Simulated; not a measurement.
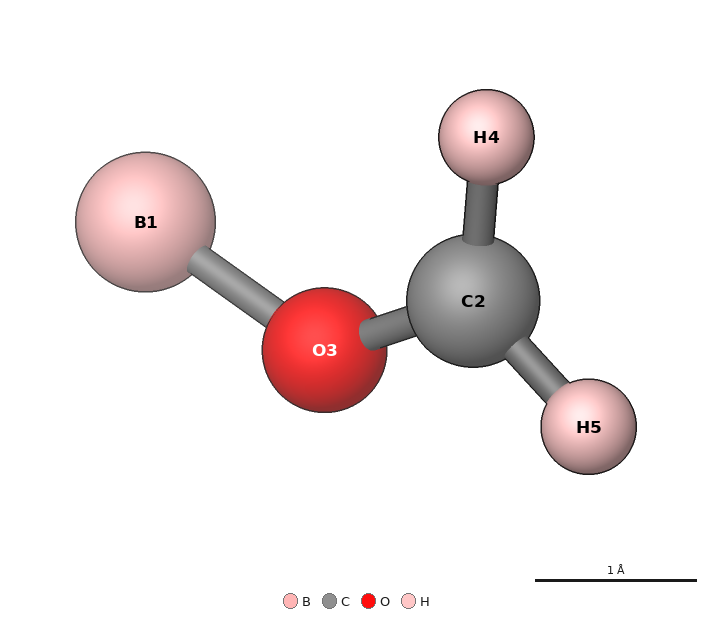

Orthographic view. Depth is shown by fading: the farther an atom, the more it takes the colour of the background. Charge +1, singlet. Computed geometry: PBE0-D4/def2-TZVP optimisation. No frequency run is at hand to confirm it as a minimum.

Give the distance matrix in Å.

```tsv
atom	B1	C2	O3	H4	H5
B1	0.00				
C2	2.48	0.00			
O3	1.47	1.25	0.00		
H4	2.78	1.10	2.04	0.00	
H5	3.42	1.09	2.00	1.91	0.00
```

The PBE0-D4/def2-TZVP run behind this (5 atoms in its input) needed 23 s on 2 threads of Arm Neoverse V1. The host was shared, and the program was a development build.
